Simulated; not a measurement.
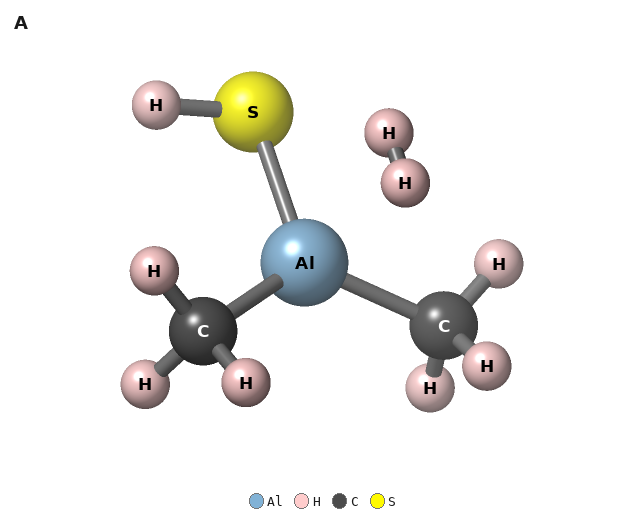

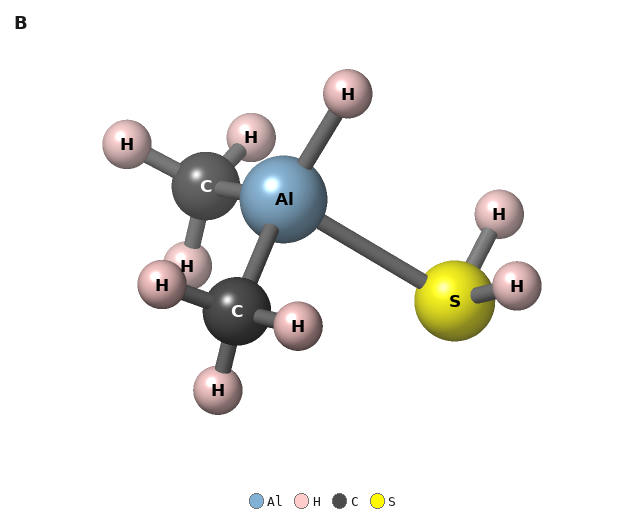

2 stationary structures of one formula. Geometries: PBE0-D4/def2-TZVP. Electronic energies: CCSD(T)/CBS (MP2 limit from def2-TZVPP and def2-QZVPP plus CCSD(T) − MP2), without zero-point energy. Each is one conformer, not always the lowest.

> Rank them by energy, lowest first.

A is lowest (a minimum); B lies 16.1 kcal/mol above it (a minimum).
